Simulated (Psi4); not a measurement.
# Energy and gradient calculation, with input and output: GeH₂BrF

- system: GeH₂BrF, SMILES [F][GeH2][Br]
- method: wB97X-D/def2-TZVP, RKS (Psi4 1.11)

The geometry comes from this level: PBE0-D4/def2-TZVP.

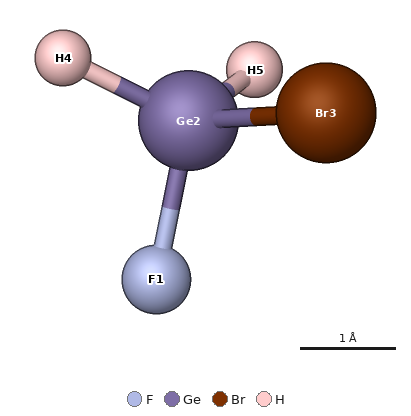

Figure 1. The structure as given in the input (ball-and-stick view, seen at a tilt; atoms are numbered from 1 in the order of the input). Sticks mark near contacts.

Input (input.inp):
```
memory 1600 mb

molecule system {
  0 1
  F     -1.404200    -0.636400     0.708300
  Ge    -0.067600     0.121600    -0.088700
  Br     1.786000    -1.117800     0.415200
  H      0.076200     1.519100     0.514700
  H     -0.340400     0.039900    -1.590900
  units angstrom
  symmetry c1
}

set {
  basis                     def2-TZVP
  scf_type                  df
  orbital_optimizer_package ooo
}

E, wfn = gradient('wb97x-d', return_wfn=True)
print_variables()
```

Launched with:
```bash
psi4 input.inp input.out -n 1
```

Output:
```
Psi4 1.11 release

gradient() will perform analytic gradient computation.

   => Loading Basis Set <=

    Name: DEF2-TZVP
    Role: ORBITAL
    Keyword: BASIS

   => WB97X-D: Empirical Dispersion <=

    Chai and Head-Gordon Dispersion Correction

        s6 =       1.000000

         ---------------------------------------------------------
                                   SCF
                              RKS Reference
                        1 Threads,   1525 MiB Core
         ---------------------------------------------------------

  ==> Geometry <==

    Molecular point group: c1
    Full point group: C1

    Geometry (in Angstrom), charge = 0, multiplicity = 1:

       Center              X                  Y                   Z               Mass
    ------------   -----------------  -----------------  -----------------  -----------------
         F           -2.031206135839    -0.120186914299     0.486377417232    18.998403162730
         GE          -0.694606135839     0.637813085701    -0.310622582768    73.921177761000
         BR           1.158993864161    -0.601586914299     0.193277417232    78.918337600000
         H           -0.550806135839     2.035313085701     0.292777417232     1.007825032230
         H           -0.967406135839     0.556113085701    -1.812822582768     1.007825032230

  Running in c1 symmetry.

  Rotational constants: A =      0.40309  B =      0.06379  C =      0.05633 [cm^-1]
  Rotational constants: A =  12084.46964  B =   1912.30986  C =   1688.82460 [MHz]
  Nuclear repulsion =  436.528656940580106

  Charge       = 0
  Multiplicity = 1
  Electrons    = 78
  Nalpha       = 39
  Nbeta        = 39

  ==> Algorithm <==

  SCF Algorithm Type is DF.
  DIIS enabled.
  MOM disabled.
  Fractional occupation disabled.
  Guess Type is SAD.
  Energy threshold   = 1.00e-08
  Density threshold  = 1.00e-08
  Integral threshold = 1.00e-12

  ==> Primary Basis <==

  Basis Set: DEF2-TZVP
    Blend: DEF2-TZVP
    Number of shells: 51
    Number of basis functions: 139
    Number of Cartesian functions: 158
    Spherical Harmonics?: true
    Max angular momentum: 3

  ==> DFT Potential <==

   => LibXC <=

    Version 7.1.2

   => Composite Functional: WB97X-D <=

    wB97X-D Hyb-GGA Exchange-Correlation Functional

    Deriv               =              1
    GGA                 =           TRUE
    Meta                =          FALSE

    Exchange Hybrid     =           TRUE
    MP2 Hybrid          =          FALSE

   => Exchange-Correlation Functionals <=

    1.0000   wB97X-D range-separated functional

   => Exact (HF) Exchange <=

    0.7780            HF,LR [omega = 0.2000]
    0.2220               HF

   => LibXC Density Thresholds  <==

    XC_HYB_GGA_XC_WB97X_D:  1.00E-14

   => Molecular Quadrature <=

    Radial Scheme          =       TREUTLER
    Pruning Scheme         =           NONE
    Nuclear Scheme         =       TREUTLER

    Blocking Scheme        =         OCTREE
    BS radius alpha        =              1
    Pruning alpha          =              1
    Radial Points          =             75
    Spherical Points       =            302
    Total Points           =         107443
    Total Blocks           =            863
    Max Points             =            256
    Max Functions          =            136
    Weights Tolerance      =       1.00E-15

   => Loading Basis Set <=

    Name: (DEF2-TZVP AUX)
    Role: JKFIT
    Keyword: DF_BASIS_SCF

  ==> Integral Setup <==

  DFHelper Memory: AOs need 0.274 GiB; user supplied 0.806 GiB.
  SCF_SUBTYPE=INCORE selected. In-core MEM_DF algorithm will be used.
  Using in-core AOs.

  ==> MemDFJK: Density-Fitted J/K Matrices <==

    J tasked:                   Yes
    K tasked:                   Yes
    wK tasked:                  Yes
    Omega:                2.000E-01
    Memory [MiB]:               825
    Algorithm:                 Core
    Schwarz Cutoff:           1E-12
    Mask sparsity (%):       4.4097
    Fitting Condition:        1E-10

   => Auxiliary Basis Set <=

  Basis Set: (DEF2-TZVP AUX)
    Blend: DEF2-UNIVERSAL-JKFIT
    Number of shells: 157
    Number of basis functions: 645
    Number of Cartesian functions: 875
    Spherical Harmonics?: true
    Max angular momentum: 5

  Cached 100.0% of DFT collocation blocks in 0.311 [GiB].

  Minimum eigenvalue in the overlap matrix is 6.9287690343E-03.
  Reciprocal condition number of the overlap matrix is 1.4908869453E-03.
    Using symmetric orthogonalization.

  ==> Pre-Iterations <==

  SCF Guess: Superposition of Atomic Densities via on-the-fly atomic UHF (no occupation information).

   -------------------------
    Irrep   Nso     Nmo
   -------------------------
     A        139     139
   -------------------------
    Total     139     139
   -------------------------

  ==> Iterations <==

                           Total Energy        Delta E     RMS |[F,P]|

   @DF-RKS iter SAD: -4747.44338072830305   -4.74744e+03   0.00000e+00
   @DF-RKS iter   1: -4750.82152419579234   -4.75082e+03   2.35223e-02 ADIIS+DIIS
   @DF-RKS iter   2: -4750.82152419579234    0.00000e+00   3.35650e-02 EDIIS+DIIS
   @DF-RKS iter   3: -4752.40475341788988   -1.58323e+00   2.61286e-03 EDIIS+DIIS
   @DF-RKS iter   4: -4752.41927828007192   -1.45249e-02   1.02643e-03 ADIIS+DIIS
   @DF-RKS iter   5: -4752.42258437493183   -3.30609e-03   2.15857e-04 ADIIS+DIIS
   @DF-RKS iter   6: -4752.42278841113148   -2.04036e-04   1.21331e-04 ADIIS+DIIS
   @DF-RKS iter   7: -4752.42285624408942   -6.78330e-05   2.11782e-05 DIIS
   @DF-RKS iter   8: -4752.42285894160068   -2.69751e-06   6.08117e-06 DIIS
   @DF-RKS iter   9: -4752.42285947318123   -5.31581e-07   3.14793e-06 DIIS
   @DF-RKS iter  10: -4752.42285957209515   -9.89139e-08   4.81041e-07 DIIS
   @DF-RKS iter  11: -4752.42285957608237   -3.98722e-09   1.57275e-07 DIIS
   @DF-RKS iter  12: -4752.42285957643162   -3.49246e-10   7.98255e-08 DIIS
   @DF-RKS iter  13: -4752.42285957646618   -3.45608e-11   2.72116e-08 DIIS
   @DF-RKS iter  14: -4752.42285957646618    0.00000e+00   1.26606e-08 DIIS
   @DF-RKS iter  15: -4752.42285957649801   -3.18323e-11   3.99828e-09 Converged
  Energy and wave function converged.

  ==> Post-Iterations <==

   Electrons on quadrature grid:
      Ntotal   =   78.0000040409 ; deviation = 4.041e-06

    Orbital Energies [Eh]
    ---------------------

    Doubly Occupied:

       1A   -483.134673     2A   -399.060558     3A    -62.683645
       4A    -56.473903     5A    -56.471579     6A    -56.471421
       7A    -50.007766     8A    -44.506308     9A    -44.505601
      10A    -44.504623    11A    -24.788174    12A     -8.824210
      13A     -6.643468    14A     -6.635870    15A     -6.635368
      16A     -6.397071    17A     -4.563460    18A     -4.561585
      19A     -4.558149    20A     -2.747965    21A     -2.745817
      22A     -2.745395    23A     -2.739294    24A     -2.739287
      25A     -1.387863    26A     -1.375458    27A     -1.371836
      28A     -1.370823    29A     -1.370697    30A     -1.252006
      31A     -0.882327    32A     -0.672924    33A     -0.533020
      34A     -0.528088    35A     -0.518260    36A     -0.455839
      37A     -0.442356    38A     -0.395230    39A     -0.387015

    Virtual:

      40A      0.039952    41A      0.059586    42A      0.089259
      43A      0.136494    44A      0.220761    45A      0.243282
      46A      0.246875    47A      0.258130    48A      0.267825
      49A      0.280812    50A      0.324436    51A      0.325071
      52A      0.347077    53A      0.374362    54A      0.391263
      55A      0.465216    56A      0.465294    57A      0.484786
      58A      0.513881    59A      0.542052    60A      0.563320
      61A      0.588882    62A      0.589462    63A      0.708489
      64A      0.775927    65A      0.783714    66A      0.913669
      67A      0.931578    68A      0.971684    69A      1.004727
      70A      1.018830    71A      1.028559    72A      1.043592
      73A      1.092280    74A      1.128656    75A      1.147144
      76A      1.208605    77A      1.240655    78A      1.259866
      79A      1.328504    80A      1.427178    81A      1.429837
      82A      1.479957    83A      1.514181    84A      1.582763
      85A      1.604532    86A      1.609137    87A      1.624373
      88A      1.654516    89A      1.693184    90A      1.694521
      91A      1.731623    92A      1.843041    93A      1.877254
      94A      1.903752    95A      1.929281    96A      1.945876
      97A      2.063798    98A      2.084965    99A      2.159718
     100A      2.175452   101A      2.305834   102A      2.351342
     103A      2.455701   104A      2.475766   105A      2.550760
     106A      2.596421   107A      2.724620   108A      2.750852
     109A      2.752468   110A      2.852196   111A      2.920919
     112A      2.968417   113A      3.432354   114A      3.445120
     115A      3.574379   116A      4.054540   117A      4.086933
     118A      4.090933   119A      4.109392   120A      4.172742
     121A      4.187932   122A      4.370016   123A      4.682903
     124A      4.883609   125A      5.705489   126A      6.973592
     127A      6.974044   128A      6.975371   129A      6.975752
     130A      7.012154   131A      7.013179   132A      7.053335
     133A      7.547262   134A      8.392751   135A      8.398292
     136A      8.635364   137A      8.636966   138A      8.955892
     139A     57.008518

    Final Occupation by Irrep:
              A
    DOCC [    39 ]
    NA   [    39 ]
    NB   [    39 ]

  @DF-RKS Final Energy: -4752.42415498976879

   => Energetics <=

    Nuclear Repulsion Energy =            436.5286569405801060
    One-Electron Energy =               -7488.6024437926953397
    Two-Electron Energy =                2435.2174178996378942
    DFT Exchange-Correlation Energy =    -135.5664906239935874
    Empirical Dispersion Energy =          -0.0012954132979710
    VV10 Nonlocal Energy =                  0.0000000000000000
    Total Energy =                      -4752.4241549897697041

Computation Completed

Properties will be evaluated at   0.000000,   0.000000,   0.000000 [a0]

Properties computed using the SCF density matrix

 Multipole Moments:

 ------------------------------------------------------------------------------------
     Multipole            Electronic (a.u.)      Nuclear  (a.u.)        Total (a.u.)
 ------------------------------------------------------------------------------------

 L = 1.  Multiply by 2.5417464519 to convert [e a0] to [Debye]
 Dipole X            :          2.8949476           -2.7621722            0.1327754
 Dipole Y            :         -0.9489307            1.6331404            0.6842097
 Dipole Z            :          0.0937039           -0.6006711           -0.5069672
 Magnitude           :                                                    0.8618515

 ------------------------------------------------------------------------------------

	total time  =         12 seconds =       0.20 minutes

         ------------------------------------------------------------
                                   SCF GRAD
         ------------------------------------------------------------

  ==> Geometry <==

    Molecular point group: c1
    Full point group: C1

    Geometry (in Angstrom), charge = 0, multiplicity = 1:

       Center              X                  Y                   Z               Mass
    ------------   -----------------  -----------------  -----------------  -----------------
         F           -2.031206135839    -0.120186914299     0.486377417232    18.998403162730
         GE          -0.694606135839     0.637813085701    -0.310622582768    73.921177761000
         BR           1.158993864161    -0.601586914299     0.193277417232    78.918337600000
         H           -0.550806135839     2.035313085701     0.292777417232     1.007825032230
         H           -0.967406135839     0.556113085701    -1.812822582768     1.007825032230

  Nuclear repulsion =  436.528656940580106

  ==> Basis Set <==

  Basis Set: DEF2-TZVP
    Blend: DEF2-TZVP
    Number of shells: 51
    Number of basis functions: 139
    Number of Cartesian functions: 158
    Spherical Harmonics?: true
    Max angular momentum: 3

  ==> DFJKGrad: Density-Fitted SCF Gradients <==

    Gradient:                    1
    J tasked:                  Yes
    K tasked:                  Yes
    wK tasked:                 Yes
    Omega:               2.000E-01
    Integrals threads:           1
    Memory [MiB]:             1144
    Schwarz Cutoff:          1E-12
    Fitting Condition:       1E-10

   => Auxiliary Basis Set <=

  Basis Set: (DEF2-TZVP AUX)
    Blend: DEF2-UNIVERSAL-JKFIT
    Number of shells: 157
    Number of basis functions: 645
    Number of Cartesian functions: 875
    Spherical Harmonics?: true
    Max angular momentum: 5

  ==> DFT Potential <==

   => LibXC <=

    Version 7.1.2

   => Composite Functional: WB97X-D <=

    wB97X-D Hyb-GGA Exchange-Correlation Functional

    Deriv               =              1
    GGA                 =           TRUE
    Meta                =          FALSE

    Exchange Hybrid     =           TRUE
    MP2 Hybrid          =          FALSE

   => Exchange-Correlation Functionals <=

    1.0000   wB97X-D range-separated functional

   => Exact (HF) Exchange <=

    0.7780            HF,LR [omega = 0.2000]
    0.2220               HF

   => LibXC Density Thresholds  <==

    XC_HYB_GGA_XC_WB97X_D:  1.00E-14

   => Molecular Quadrature <=

    Radial Scheme          =       TREUTLER
    Pruning Scheme         =           NONE
    Nuclear Scheme         =       TREUTLER

    Blocking Scheme        =         OCTREE
    BS radius alpha        =              1
    Pruning alpha          =              1
    Radial Points          =             75
    Spherical Points       =            302
    Total Points           =         107443
    Total Blocks           =            863
    Max Points             =            256
    Max Functions          =            136
    Weights Tolerance      =       1.00E-15

  -Total Gradient:
     Atom            X                  Y                   Z
    ------   -----------------  -----------------  -----------------
       1        0.000802728420     0.000312195430    -0.000376565107
       2       -0.000895704869    -0.001369658967     0.001128868187
       3        0.000149811845    -0.000252854171     0.000147549270
       4        0.000145106472     0.000889716468     0.000625168778
       5       -0.000181689540    -0.000281814601    -0.001035719504

	total time  =          5 seconds =       0.08 minutes

  Variable Map:
  ----------------------------------------------------------------------------
  "CURRENT ENERGY"                       =>   -4752.424154989769
  "CURRENT REFERENCE ENERGY"             =>   -4752.424154989769
  "DFT FUNCTIONAL TOTAL ENERGY"          =>   -4752.422859576472
  "DFT TOTAL ENERGY"                     =>   -4752.424154989770
  "DFT VV10 ENERGY"                      =>       0.000000000000
  "DFT XC ENERGY"                        =>    -135.566490623994
  "DISPERSION CORRECTION ENERGY"         =>      -0.001295413298
  "GRID ELECTRONS ALPHA"                 =>      39.000002020474
  "GRID ELECTRONS BETA"                  =>      39.000002020474
  "GRID ELECTRONS TOTAL"                 =>      78.000004040949
  "NUCLEAR REPULSION ENERGY"             =>     436.528656940580
  "ONE-ELECTRON ENERGY"                  =>   -7488.602443792695
  "SCF ITERATION ENERGY"                 =>   -4752.424154989769
  "SCF ITERATIONS"                       =>      15.000000000000
  "SCF TOTAL ENERGY"                     =>   -4752.424154989769
  "TWO-ELECTRON ENERGY"                  =>    2435.217417899638
  "WB97X-D DISPERSION CORRECTION ENERGY" =>      -0.001295413298
  "XC GRID RADIAL POINTS"                =>      75.000000000000
  "XC GRID SPHERICAL POINTS"             =>     302.000000000000
  "XC GRID TOTAL POINTS"                 =>  107443.000000000000

  Array Variable Map:
  ----------------------------------------------------------------------------
  "-D GRADIENT"                          =>       0.000152480294 ... -0.000036096978 5 by 3
  "CURRENT DIPOLE"                       =>       0.132775401047 ... -0.506967206224 1 by 3
  "CURRENT GRADIENT"                     =>       0.000802728420 ... -0.001035719504 5 by 3
  "DFT TOTAL GRADIENT"                   =>       0.000802728420 ... -0.001035719504 5 by 3
  "SCF DIPOLE"                           =>       0.132775401047 ... -0.506967206224 1 by 3
  "SCF TOTAL ENERGIES"                   =>   -4752.424154989769 ... -4752.424154989769 1 by 1
  "SCF TOTAL GRADIENT"                   =>       0.000802728420 ... -0.001035719504 5 by 3

    Psi4 run time: 0:00:17.30
```

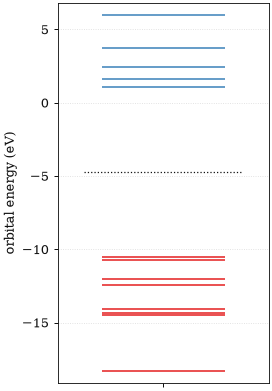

Figure 2. Orbital energies near the frontier; the dotted line parts filled from empty levels, and levels within 0.02 eV of each other stand side by side. Highest filled −10.53 eV, lowest empty 1.09 eV, 11.62 eV apart.

Summary:

| quantity | value |
| --- | --- |
| outcome | converged |
| total energy | −4752.424155 hartree |
| dispersion energy | −0.001295 hartree |
| basis functions | 139 |
| largest force | 0.102 eV/Å |
| HOMO | −10.53 eV |
| LUMO | 1.09 eV |
| dipole moment | 2.19 D |
| hardware | 1 thread of Intel Xeon @ 2.60GHz (Ice Lake), 24 GiB of memory available, shared host |
| wall time | 19 s |
| peak memory | 0.82 GiB |
